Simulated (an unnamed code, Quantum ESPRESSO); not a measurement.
# Evanescent states of KF, rock salt type, lattice constant set to 5.152 Å, part 2 of 3

How good a tunnel barrier is KF, rock salt type, lattice constant set to 5.152 Å?

Quantum ESPRESSO 7.5; plane-wave DFT, LDA, PseudoDojo norm-conserving pseudopotentials; cross-check by the unnamed code with PAW datasets.

So far. Step 2 (Self-consistent run): The run needed 9 iterations to bring the estimated error under 1e-09 Ry.

The structure was built from a prototype and need not be the compound's stable phase.

### 3. Complex band structure

Level of this step: complex band structure by pwcond; plane-wave DFT, LDA, PseudoDojo norm-conserving pseudopotentials (Quantum ESPRESSO).

ikind = 0 solves one period of the crystal for all kz, real and complex, at each energy and k across. ewind and epsproj trim the two-dimensional plane-wave basis; nz1 sets the subslabs.

cbs.in reads:

```
&inputcond
  outdir = './out'
  prefixl = 'scf'
  band_file = 'cbs'
  ikind = 0
  ewind = 4.0
  epsproj = 1e-05
  nz1 = 7
  energy0 = 8.96
  denergy = -0.28
/
4
  0.00000000 0.00000000 1.00000000
  0.50000000 0.00000000 1.00000000
  0.50000000 0.50000000 1.00000000
  0.25000000 0.00000000 1.00000000
40
```

Started as:

```
OMP_NUM_THREADS=1 mpirun -n 2 pwcond.x -in cbs.in > cbs.out
```

Log:

```text
[banner, memory and clock lines left out]
Program PWCOND v.7.5 starts

          URL

     ./out/scf.save/

     IMPORTANT: XC functional enforced from input :
     Exchange-correlation= PW
                           (   1   4   0   0   0   0   0)
     Any further DFT definition will be discarded
     Please, verify this is what you really want

     Reading collected, re-writing distributed wavefunctions

===== INPUT FILE containing the left lead =====

     GEOMETRY:

     lattice parameter (alat)  =       6.8843  a.u.
     the volume                =     461.4176 (a.u.)^3
     the cross section         =      47.3936 (a.u.)^2
     l of the unit cell        =       1.4142 (alat)
     number of atoms/cell      =            4
     number of atomic types    =            2

     crystal axes: (cart. coord. in units of alat)
               a(1) = (  1.0000  0.0000  0.0000 )
               a(2) = (  0.0000  1.0000  0.0000 )
               a(3) = (  0.0000  0.0000  1.4142 )

   Cartesian axes

     site n.     atom                  positions (alat units)
          1        K      tau(  1)=(  0.0000  0.0000  1.4142  )
          2        F      tau(  2)=(  0.5000  0.5000  1.4142  )
          3        K      tau(  3)=(  0.5000  0.5000  0.7071  )
          4        F      tau(  4)=(  0.0000  0.0000  0.7071  )

     nr1s                      =           40
     nr2s                      =           40
     nr3s                      =           54
     nr1sx                     =           40
     nr2sx                     =           40
     nr3sx                     =           54
     nr1                       =           40
     nr2                       =           40
     nr3                       =           54
     nr1x                      =           40
     nr2x                      =           40
     nr3x                      =           54

 _______________________________
  Radii of nonlocal spheres:

     type       ibeta     ang. mom.          radius (alat units)
       K          1         0                    0.1946
       K          2         0                    0.1961
       K          3         1                    0.2106
       K          4         1                    0.2106
       K          5         2                    0.2324
       K          6         2                    0.2353
       F          1         0                    0.1874
       F          2         0                    0.1888
       F          3         1                    0.2092
       F          4         1                    0.2121
       F          5         2                    0.2339
----- General information -----

----- Complex band structure calculation -----

     nrx                       =           40
     nry                       =           40
     nz1                       =            7

     energy0               =         9.0E+00
     denergy               =        -2.8E-01
     nenergy               =         40
     ecut2d                =         7.2E+01
     ewind                 =         4.0E+00
     epsproj               =         1.0E-05

     number of k_|| points=    4
                       cryst. coord.
        k(    1) = (   0.0000000   0.0000000), wk =   0.2500000
        k(    2) = (   0.5000000   0.0000000), wk =   0.2500000
        k(    3) = (   0.5000000   0.5000000), wk =   0.2500000
        k(    4) = (   0.2500000   0.0000000), wk =   0.2500000
----- Information about left lead -----

     nocros                   =           31
     noins                    =           31
     norb                     =           93
     norbf                    =           93
     nrz                      =           54

      iorb      type   ibeta   ang. mom.   m       position (alat)
        1        1       1        0        1   taunew(   1)=(  0.0000  0.0000  0.0000)
        2        1       2        0        1   taunew(   2)=(  0.0000  0.0000  0.0000)
        3        1       3        1        1   taunew(   3)=(  0.0000  0.0000  0.0000)
        4        1       3        1        2   taunew(   4)=(  0.0000  0.0000  0.0000)
        5        1       3        1        3   taunew(   5)=(  0.0000  0.0000  0.0000)
        6        1       4        1        1   taunew(   6)=(  0.0000  0.0000  0.0000)
        7        1       4        1        2   taunew(   7)=(  0.0000  0.0000  0.0000)
        8        1       4        1        3   taunew(   8)=(  0.0000  0.0000  0.0000)
        9        1       5        2        1   taunew(   9)=(  0.0000  0.0000  0.0000)
       10        1       5        2        2   taunew(  10)=(  0.0000  0.0000  0.0000)
       11        1       5        2        3   taunew(  11)=(  0.0000  0.0000  0.0000)
       12        1       5        2        4   taunew(  12)=(  0.0000  0.0000  0.0000)
       13        1       5        2        5   taunew(  13)=(  0.0000  0.0000  0.0000)
       14        1       6        2        1   taunew(  14)=(  0.0000  0.0000  0.0000)
       15        1       6        2        2   taunew(  15)=(  0.0000  0.0000  0.0000)
       16        1       6        2        3   taunew(  16)=(  0.0000  0.0000  0.0000)
       17        1       6        2        4   taunew(  17)=(  0.0000  0.0000  0.0000)
       18        1       6        2        5   taunew(  18)=(  0.0000  0.0000  0.0000)
       19        2       1        0        1   taunew(  19)=(  0.5000  0.5000  0.0000)
       20        2       2        0        1   taunew(  20)=(  0.5000  0.5000  0.0000)
       21        2       3        1        1   taunew(  21)=(  0.5000  0.5000  0.0000)
       22        2       3        1        2   taunew(  22)=(  0.5000  0.5000  0.0000)
       23        2       3        1        3   taunew(  23)=(  0.5000  0.5000  0.0000)
       24        2       4        1        1   taunew(  24)=(  0.5000  0.5000  0.0000)
       25        2       4        1        2   taunew(  25)=(  0.5000  0.5000  0.0000)
       26        2       4        1        3   taunew(  26)=(  0.5000  0.5000  0.0000)
       27        2       5        2        1   taunew(  27)=(  0.5000  0.5000  0.0000)
       28        2       5        2        2   taunew(  28)=(  0.5000  0.5000  0.0000)
       29        2       5        2        3   taunew(  29)=(  0.5000  0.5000  0.0000)
       30        2       5        2        4   taunew(  30)=(  0.5000  0.5000  0.0000)
       31        2       5        2        5   taunew(  31)=(  0.5000  0.5000  0.0000)
       32        1       1        0        1   taunew(  32)=(  0.5000  0.5000  0.7071)
       33        1       2        0        1   taunew(  33)=(  0.5000  0.5000  0.7071)
       34        1       3        1        1   taunew(  34)=(  0.5000  0.5000  0.7071)
       35        1       3        1        2   taunew(  35)=(  0.5000  0.5000  0.7071)
       36        1       3        1        3   taunew(  36)=(  0.5000  0.5000  0.7071)
       37        1       4        1        1   taunew(  37)=(  0.5000  0.5000  0.7071)
       38        1       4        1        2   taunew(  38)=(  0.5000  0.5000  0.7071)
       39        1       4        1        3   taunew(  39)=(  0.5000  0.5000  0.7071)
       40        1       5        2        1   taunew(  40)=(  0.5000  0.5000  0.7071)
       41        1       5        2        2   taunew(  41)=(  0.5000  0.5000  0.7071)
       42        1       5        2        3   taunew(  42)=(  0.5000  0.5000  0.7071)
       43        1       5        2        4   taunew(  43)=(  0.5000  0.5000  0.7071)
       44        1       5        2        5   taunew(  44)=(  0.5000  0.5000  0.7071)
       45        1       6        2        1   taunew(  45)=(  0.5000  0.5000  0.7071)
       46        1       6        2        2   taunew(  46)=(  0.5000  0.5000  0.7071)
       47        1       6        2        3   taunew(  47)=(  0.5000  0.5000  0.7071)
       48        1       6        2        4   taunew(  48)=(  0.5000  0.5000  0.7071)
       49        1       6        2        5   taunew(  49)=(  0.5000  0.5000  0.7071)
       50        2       1        0        1   taunew(  50)=(  0.0000  0.0000  0.7071)
       51        2       2        0        1   taunew(  51)=(  0.0000  0.0000  0.7071)
       52        2       3        1        1   taunew(  52)=(  0.0000  0.0000  0.7071)
       53        2       3        1        2   taunew(  53)=(  0.0000  0.0000  0.7071)
       54        2       3        1        3   taunew(  54)=(  0.0000  0.0000  0.7071)
       55        2       4        1        1   taunew(  55)=(  0.0000  0.0000  0.7071)
       56        2       4        1        2   taunew(  56)=(  0.0000  0.0000  0.7071)
       57        2       4        1        3   taunew(  57)=(  0.0000  0.0000  0.7071)
       58        2       5        2        1   taunew(  58)=(  0.0000  0.0000  0.7071)
       59        2       5        2        2   taunew(  59)=(  0.0000  0.0000  0.7071)
       60        2       5        2        3   taunew(  60)=(  0.0000  0.0000  0.7071)
       61        2       5        2        4   taunew(  61)=(  0.0000  0.0000  0.7071)
       62        2       5        2        5   taunew(  62)=(  0.0000  0.0000  0.7071)
       63        1       1        0        1   taunew(  63)=(  0.0000  0.0000  1.4142)
       64        1       2        0        1   taunew(  64)=(  0.0000  0.0000  1.4142)
       65        1       3        1        1   taunew(  65)=(  0.0000  0.0000  1.4142)
       66        1       3        1        2   taunew(  66)=(  0.0000  0.0000  1.4142)
       67        1       3        1        3   taunew(  67)=(  0.0000  0.0000  1.4142)
       68        1       4        1        1   taunew(  68)=(  0.0000  0.0000  1.4142)
       69        1       4        1        2   taunew(  69)=(  0.0000  0.0000  1.4142)
       70        1       4        1        3   taunew(  70)=(  0.0000  0.0000  1.4142)
       71        1       5        2        1   taunew(  71)=(  0.0000  0.0000  1.4142)
       72        1       5        2        2   taunew(  72)=(  0.0000  0.0000  1.4142)
       73        1       5        2        3   taunew(  73)=(  0.0000  0.0000  1.4142)
       74        1       5        2        4   taunew(  74)=(  0.0000  0.0000  1.4142)
       75        1       5        2        5   taunew(  75)=(  0.0000  0.0000  1.4142)
       76        1       6        2        1   taunew(  76)=(  0.0000  0.0000  1.4142)
       77        1       6        2        2   taunew(  77)=(  0.0000  0.0000  1.4142)
       78        1       6        2        3   taunew(  78)=(  0.0000  0.0000  1.4142)
       79        1       6        2        4   taunew(  79)=(  0.0000  0.0000  1.4142)
       80        1       6        2        5   taunew(  80)=(  0.0000  0.0000  1.4142)
       81        2       1        0        1   taunew(  81)=(  0.5000  0.5000  1.4142)
       82        2       2        0        1   taunew(  82)=(  0.5000  0.5000  1.4142)
       83        2       3        1        1   taunew(  83)=(  0.5000  0.5000  1.4142)
       84        2       3        1        2   taunew(  84)=(  0.5000  0.5000  1.4142)
       85        2       3        1        3   taunew(  85)=(  0.5000  0.5000  1.4142)
       86        2       4        1        1   taunew(  86)=(  0.5000  0.5000  1.4142)
       87        2       4        1        2   taunew(  87)=(  0.5000  0.5000  1.4142)
       88        2       4        1        3   taunew(  88)=(  0.5000  0.5000  1.4142)
       89        2       5        2        1   taunew(  89)=(  0.5000  0.5000  1.4142)
       90        2       5        2        2   taunew(  90)=(  0.5000  0.5000  1.4142)
       91        2       5        2        3   taunew(  91)=(  0.5000  0.5000  1.4142)
       92        2       5        2        4   taunew(  92)=(  0.5000  0.5000  1.4142)
       93        2       5        2        5   taunew(  93)=(  0.5000  0.5000  1.4142)
 ngper, shell number =          277          39
 ngper, n2d =          277          91
---  E-Ef =    8.9600000  k =    0.0000000   0.0000000
---  ie =          1  ik =          1
 Nchannels of the left tip =            2
 Right moving states:
   k1(2pi/a)   k2(2pi/a)   E-Ef (eV)
  -0.4021315  -0.0000000   8.9600000
   0.4686878  -0.0000000   8.9600000
 Left moving states:
   k1(2pi/a)   k2(2pi/a)   E-Ef (eV)
   0.4021315  -0.0000000   8.9600000
  -0.4686878  -0.0000000   8.9600000

---  E-Ef =    8.6800000  k =    0.0000000   0.0000000
---  ie =          2  ik =          1
 Nchannels of the left tip =            2
 Right moving states:
   k1(2pi/a)   k2(2pi/a)   E-Ef (eV)
   0.3914030  -0.0000000   8.6800000
  -0.4475626  -0.0000000   8.6800000
 Left moving states:
   k1(2pi/a)   k2(2pi/a)   E-Ef (eV)
  -0.3914030  -0.0000000   8.6800000
   0.4475626  -0.0000000   8.6800000
[... further energies and points left out ...]
---  E-Ef =   -1.6800000  k =    0.2500000   0.0000000
---  ie =         39  ik =          4
 Nchannels of the left tip =            0
 Right moving states:
   k1(2pi/a)   k2(2pi/a)   E-Ef (eV)
 Left moving states:
   k1(2pi/a)   k2(2pi/a)   E-Ef (eV)

---  E-Ef =   -1.9600000  k =    0.2500000   0.0000000
---  ie =         40  ik =          4
 Nchannels of the left tip =            0
 Right moving states:
   k1(2pi/a)   k2(2pi/a)   E-Ef (eV)
 Left moving states:
   k1(2pi/a)   k2(2pi/a)   E-Ef (eV)

Note: The following floating-point exceptions are signalling: IEEE_UNDERFLOW_FLAG IEEE_DENORMAL
Note: The following floating-point exceptions are signalling: IEEE_UNDERFLOW_FLAG IEEE_DENORMAL
```

Read from the output:

| Item | Value |
| --- | --- |
| peak of the smallest κ at the zone centre | 0.459 Å⁻¹ |
| energy of the peak at the zone centre | 2.8 eV |
| peak of the smallest κ at (1/2, 1/2) | 0.606 Å⁻¹ |
| peak of the smallest κ at (1/4, 0) | 0.512 Å⁻¹ |

K across = (0, 0) in the cell's reciprocal vectors; values within 0.0025 1/Å of each other count once, columns are sorted by size at each energy, a dash where no further value was kept. Im kz of the slowest decaying states against energy, zero at the highest filled level of the SCF mesh:

```
energy (eV)  decay 1 (Å⁻¹)  decay 2 (Å⁻¹)  decay 3 (Å⁻¹)
      -1.96          0.496           1.16           1.69
      -1.12          0.348           1.03           1.62
      -0.28          0.723           1.55           1.64
       0.00          0.192          0.266           1.52
       0.56          0.302          0.402          0.768
       1.40          0.407          0.529          0.881
       2.24          0.449          0.597          0.914
       3.08          0.459           0.64          0.917
       3.92          0.444          0.666          0.904
       4.76          0.399           0.68          0.878
       5.60          0.307          0.685          0.841
       6.44          0.682          0.698          0.793
       7.28          0.479           0.67          0.733
       8.12          0.649          0.658          0.827
       8.96          0.562          0.617          0.755
```

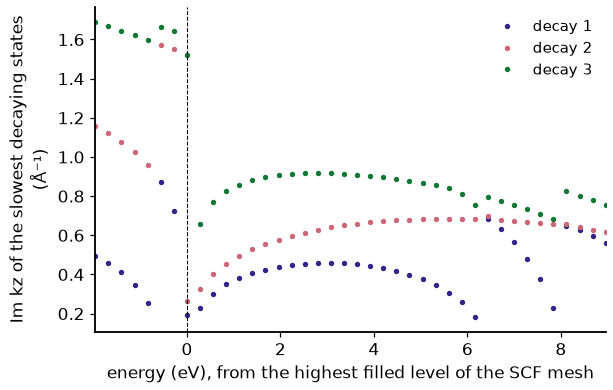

Im kz of the slowest decaying states, plotted against energy.

K across = (0, 0) in the cell's reciprocal vectors. Table of Re kz of states that move upwards by energy, zero at the highest filled level of the SCF mesh:

```
energy (eV)  channel 1 (Å⁻¹)  channel 2 (Å⁻¹)  channel 3 (Å⁻¹)
      -1.96                -                -                -
      -1.12                -                -                -
      -0.28           -0.283           -0.246                -
       0.00           -0.207           -0.207          -0.0368
       0.56                -                -                -
       1.40                -                -                -
       2.24                -                -                -
       3.08                -                -                -
       3.92                -                -                -
       4.76                -                -                -
       5.60                -                -                -
       6.44           0.0554                -                -
       7.28            0.372                -                -
       8.12            0.197            0.560                -
       8.96           -0.490            0.572                -
```

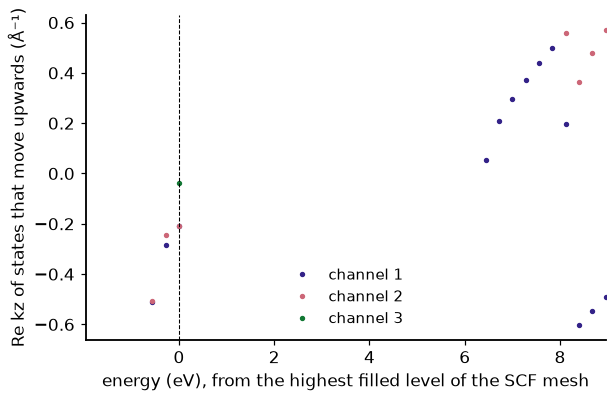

Re kz of states that move upwards against energy.

K across = (1/2, 0) in the cell's reciprocal vectors; values within 0.0025 1/Å of each other count once, columns are sorted by size at each energy, a dash where no further value was kept. Table of Im kz of the slowest decaying states by energy, zero at the highest filled level of the SCF mesh:

```
energy (eV)  decay 1 (Å⁻¹)  decay 2 (Å⁻¹)  decay 3 (Å⁻¹)
      -1.12          0.238           0.73              -
       0.00          0.176          0.758              -
       1.12           0.46          0.906          0.963
       1.96           0.53          0.945           1.01
       3.08          0.578          0.962           1.04
       3.92          0.595          0.958           1.04
       5.04          0.599          0.939           1.03
       5.88           0.59          0.918           1.01
       7.00          0.561          0.888           0.98
       8.12          0.512          0.935          0.949
```

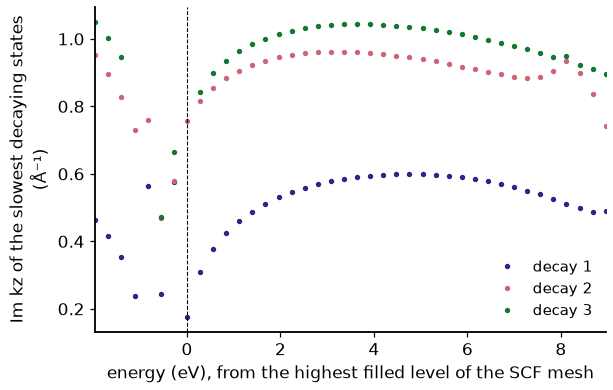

Im kz of the slowest decaying states, plotted against energy.

K across = (1/2, 1/2) in the cell's reciprocal vectors; values within 0.0025 1/Å of each other count once, columns are sorted by size at each energy, a dash where no further value was kept. Table of Im kz of the slowest decaying states by energy, zero at the highest filled level of the SCF mesh:

```
energy (eV)  decay 1 (Å⁻¹)  decay 2 (Å⁻¹)  decay 3 (Å⁻¹)
      -1.96          0.511           1.11           2.19
      -1.12          0.375          0.973           2.13
      -0.28          0.617           2.08           2.37
       0.00          0.061          0.148          0.673
       0.56          0.353          0.643          0.996
       1.40           0.48          0.738           1.15
       2.24          0.544          0.754           1.23
       3.08           0.58          0.739           1.28
       3.92            0.6          0.704           1.31
       4.76          0.606          0.653           1.33
       5.60          0.582          0.603           1.34
       6.44          0.485          0.588           1.34
       7.28           0.34          0.563           1.35
       8.12          0.524           1.35           1.37
       8.96          0.465           1.28           1.36
```

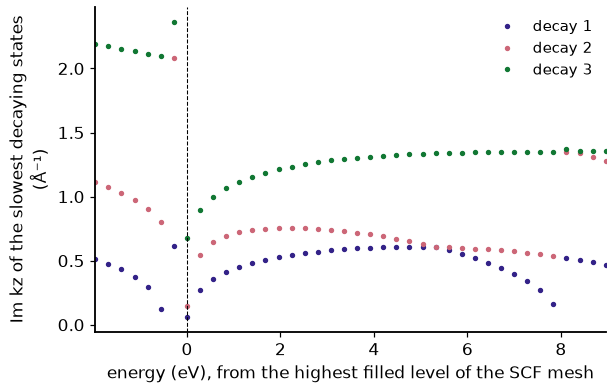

Im kz of the slowest decaying states against energy.

K across = (1/4, 0) in the cell's reciprocal vectors; values within 0.0025 1/Å of each other count once, columns are sorted by size at each energy, a dash where no further value was kept. The Im kz of the slowest decaying states by energy, zero at the highest filled level of the SCF mesh:

```
energy (eV)  decay 1 (Å⁻¹)  decay 2 (Å⁻¹)  decay 3 (Å⁻¹)
      -1.96          0.482           1.04           1.10
      -1.12          0.319          0.879          0.951
      -0.28          0.336          0.416          0.454
       0.00          0.096          0.203          0.633
       0.56          0.335            0.4          0.815
       1.40          0.441          0.519          0.888
       2.24          0.489          0.584          0.913
       3.08           0.51          0.624          0.915
       3.92          0.511          0.648          0.903
       4.76          0.494          0.661          0.879
       5.60          0.454          0.664          0.845
       6.44          0.379          0.658          0.799
       7.28          0.216          0.641          0.739
       8.12          0.557          0.649          0.658
       8.96          0.541          0.601          0.655
```

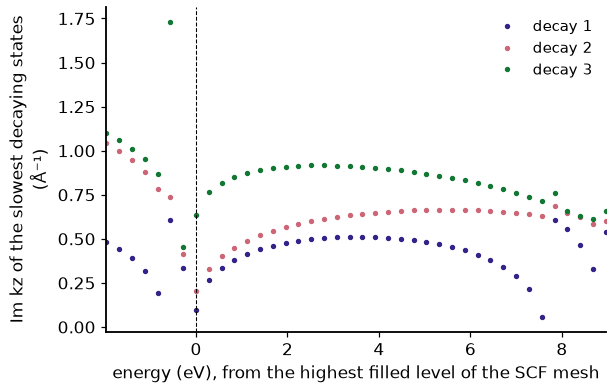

Im kz of the slowest decaying states against energy.

(Part 2 of 3 ends here.)

[Logs are printed without paths, hosts, clocks, repeated set-up lines and the standing remarks that a program may print on its own settings, such as how far it seeks lower states.]

[Hosts, paths, dates, database ids (printed as entryN), source tags and the programs' standing remarks are cut or masked in the printed files.]

[Maps of the electrostatic potential energy from the unnamed code leave out the sawtooth potential of an applied field or a dipole correction, so their vacuum need not be flat; planar profiles and work functions include it.]
